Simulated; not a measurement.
C4H4O: several calculations on one system

Part 1: Relaxation

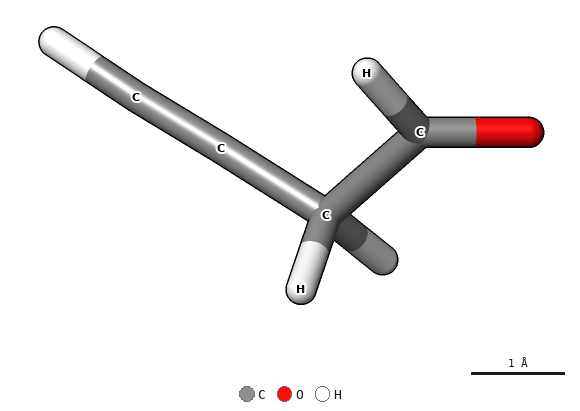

C4H4O (coarse preliminary run), before the relaxation. The picture is a stick view, seen at a tilt.

The calculation used an electronic-structure code, RKS PBE-D4/def2-SVP.

Input
```yaml
crystal:
  periodic: [false, false, false]
  atoms:
    - {symbol: C, position_ang: [-2.119800, 0.024400, -0.137500]}
    - {symbol: C, position_ang: [-1.018400, -0.198400, 0.054100]}
    - {symbol: C, position_ang: [0.360900, -0.524800, 0.293800]}
    - {symbol: C, position_ang: [1.380100, 0.539300, -0.262100]}
    - {symbol: O, position_ang: [2.331700, 0.266700, -0.905800]}
    - {symbol: H, position_ang: [-3.193400, 0.315000, -0.334200]}
    - {symbol: H, position_ang: [0.674800, -1.490100, -0.136000]}
    - {symbol: H, position_ang: [0.620000, -0.568300, 1.377800]}
    - {symbol: H, position_ang: [1.052600, 1.589800, 0.032800]}
basis:
  gaussian: {orbitals: def2-SVP}
hamiltonian: {xc: pbe, dispersion: d4}
relax: {f_tol: 0.03, max_steps: 250}
```

Where does the relaxation end?

Answer. The optimiser took 15 steps. H9 moves most after the best rigid fit: 0.21 Å. By element the largest moves are H 0.21 Å, O 0.20 Å, C 0.08 Å. Among the contacts that change: C1–C2 1.140 → 1.222 Å, C1–H6 1.129 → 1.081 Å, C3–C4 1.575 → 1.535 Å, C4–O5 1.181 → 1.210 Å. Bond angles that change, for instance: C3–C4–H9 110.2° → 114.2°, O5–C4–H9 125.9° → 122.3°, C4–C3–H8 102.7° → 106.0°. The run took about 60 core-seconds on a shared host.

The structure at the end:

```xyz
9

C    -2.1689    0.0887   -0.1184
C    -1.0050   -0.2278    0.0802
C     0.4032   -0.5434    0.2752
C     1.3512    0.5398   -0.2594
O     2.4370    0.2991   -0.7350
H    -3.2044    0.3494   -0.2865
H     0.6917   -1.5118   -0.1855
H     0.6263   -0.6362    1.3651
H     0.9575    1.5958   -0.1529
```

After the run, drawn alike:

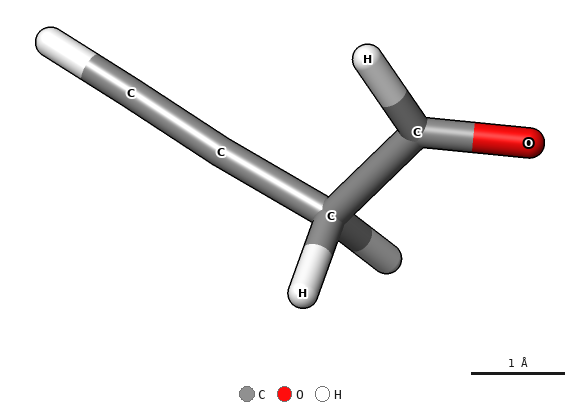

Part 2: Relaxation

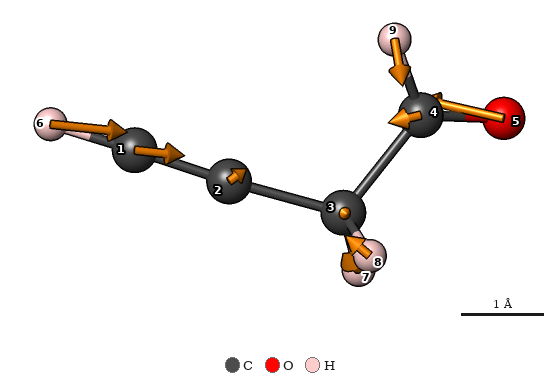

This is a relaxation of C4H4O. The starting structure is drawn; orange arrows show the displacements, 20 times their true length. The two geometries are superimposed by the best rigid fit.

A ball-and-stick model, seen face on.

All numbers below come from an electronic-structure code, RKS PBE0-D4/def2-TZVP.

Input file:
```yaml
crystal:
  periodic: [false, false, false]
  atoms:
    - {symbol: C, position_ang: [-2.168900, 0.088367, -0.118501]}
    - {symbol: C, position_ang: [-1.004984, -0.227854, 0.080343]}
    - {symbol: C, position_ang: [0.403263, -0.543115, 0.275608]}
    - {symbol: C, position_ang: [1.351159, 0.539712, -0.259736]}
    - {symbol: O, position_ang: [2.436963, 0.298774, -0.735229]}
    - {symbol: H, position_ang: [-3.204471, 0.348862, -0.286761]}
    - {symbol: H, position_ang: [0.691794, -1.511825, -0.184354]}
    - {symbol: H, position_ang: [0.626303, -0.635134, 1.365560]}
    - {symbol: H, position_ang: [0.957373, 1.595814, -0.154031]}
basis:
  gaussian: {orbitals: def2-TZVP}
hamiltonian: {xc: pbe0, dispersion: d4}
relax: {f_tol: 0.005, max_steps: 200}
```

Question: What did the optimiser do to the structure, and how much energy did it gain?

Answer: The atom that moves furthest after the best rigid fit is O5 (0.056 Å). By element the largest moves are O 0.056 Å, H 0.050 Å, C 0.033 Å. Some distances before and after: C1–C2 1.222 → 1.199 Å, C4–H9 1.132 → 1.109 Å, C3–H7 1.111 → 1.093 Å, C3–H8 1.116 → 1.099 Å. Over 10 accepted moves (13 points after the start) the energy falls by 1.56 kcal/mol. Largest force component: 1.8 eV/Å at the start, 0.0034 eV/Å at the end. The line search rejected the trial steps at points 3, 8, 10 of the run, counted from 0.

Part 3: A change

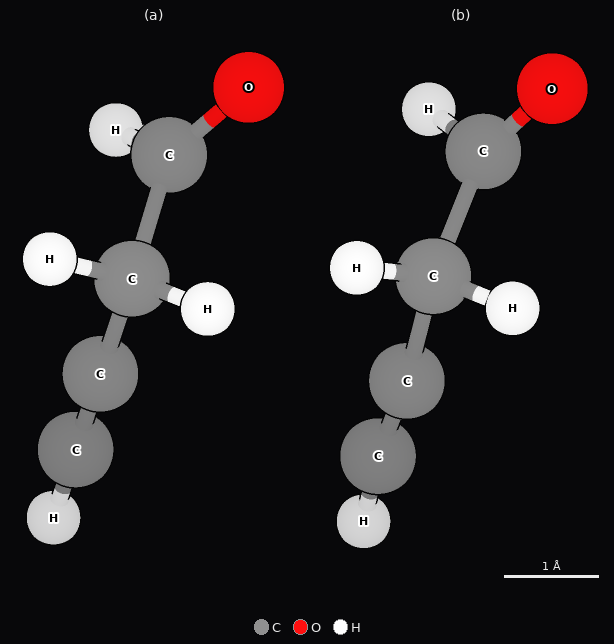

Left: C4H4O. Right: the same structure after one change, at the same scale. A ball-and-stick model, seen from a free direction.

The calculation used an electronic-structure code, RHF-CCSD(T), frozen core/def2-TZVPP.

### What was changed?

All atoms are moved at random (σ = 0.09 Å) from the PBE0-D4/def2-TZVP minimum.

### And its effect?

It costs 44.7 kcal/mol. The largest force is 16 eV/Å, on a C atom. The forces point partly back along the displacements (cosine −0.37). At other levels of theory the same distortion costs 44.3 kcal/mol (RKS PBE-D4/def2-TZVPP), 42.0 kcal/mol (RKS r2SCAN-D4/def2-TZVPP), 41.5 kcal/mol (RKS PBE0-D4/def2-TZVPP), 40.7 kcal/mol (RKS wB97M-V/def2-TZVPP). Among the bonded contacts that change: C–H 1.104 → 1.023 to 1.277 Å, C–O 1.196 → 1.084 Å, C–C 1.449 → 1.545 Å, C–H 1.093 → 1.015 Å. Bond angles that change, for instance: C–C–H 112.1° → 101.7°, C–C–H 106.6° → 116.1°.

Part 4: Distortion

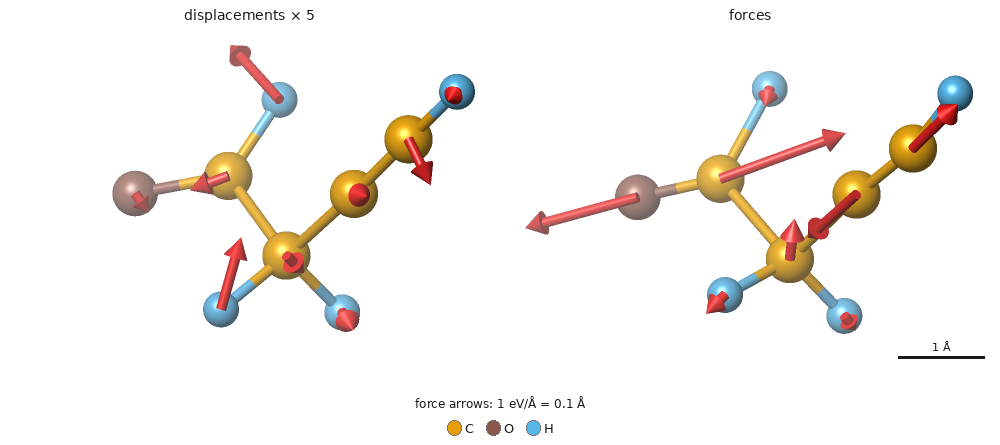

Left: C4H4O, with red arrows for the displacements applied to it. Right: the displaced structure with the computed forces. The picture is a ball-and-stick view, seen from a free direction.

The calculation used RHF-CCSD(T), frozen core/def2-TZVPP.

> How do the forces relate to the distortion?

All atoms are moved at random (σ = 0.09 Å) from the PBE0-D4/def2-TZVP minimum. Energy change: +44.7 kcal/mol. The largest force is 16 eV/Å, on a C atom. The forces point partly back along the displacements (cosine −0.37). At other levels of theory the same distortion costs 44.3 kcal/mol (RKS PBE-D4/def2-TZVPP), 42.0 kcal/mol (RKS r2SCAN-D4/def2-TZVPP), 41.5 kcal/mol (RKS PBE0-D4/def2-TZVPP), 40.7 kcal/mol (RKS wB97M-V/def2-TZVPP). Some distances before and after: C–H 1.104 → 1.023 to 1.277 Å, C–O 1.196 → 1.084 Å, C–C 1.449 → 1.545 Å, C–H 1.093 → 1.015 Å. Among the angles between lasting bonds that change: C–C–H 112.1° → 101.7°, C–C–H 106.6° → 116.1°.

Part 5: Distortion

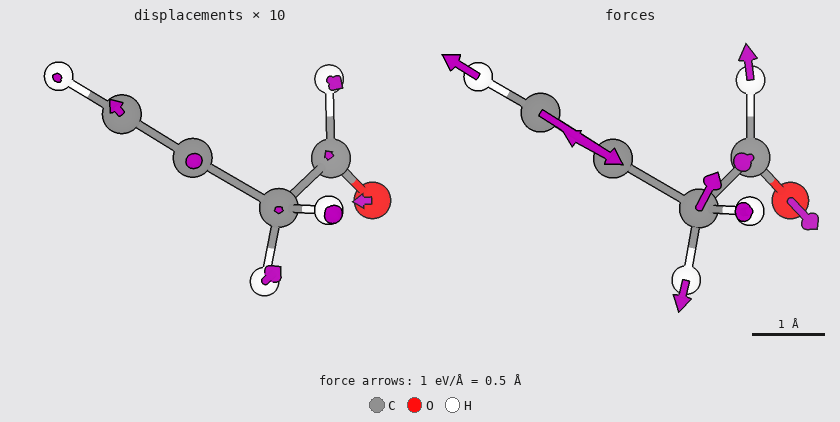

Left: C4H4O, with purple arrows for the displacements applied to it. Right: the displaced structure with the computed forces. The picture is a ball-and-stick view, seen at a tilt.

Level of theory: RKS PBE-D4/def2-TZVPP.

**Where do the forces point?**

All atoms are moved at random (σ = 0.02 Å) from the PBE0-D4/def2-TZVP minimum. Energy change: +8.05 kJ/mol. The largest force is 2.8 eV/Å, on a C atom. The forces point partly back along the displacements (cosine −0.43). At other levels of theory the same distortion costs 9.28 kJ/mol (RKS r2SCAN-D4/def2-TZVPP), 10.3 kJ/mol (RKS PBE0-D4/def2-TZVPP), 10.7 kJ/mol (RKS wB97M-V/def2-TZVPP), 6.97 kJ/mol (RHF-CCSD(T), frozen core/def2-TZVPP). Some distances before and after: C–H 1.104 → 1.084 to 1.137 Å, C–C 1.199 → 1.228 Å, C–H 1.064 → 1.040 Å, C–H 1.093 → 1.071 Å. Among the angles between lasting bonds that change: C–C–H 179.3° → 176.2°, C–C–C 177.7° → 174.6°.
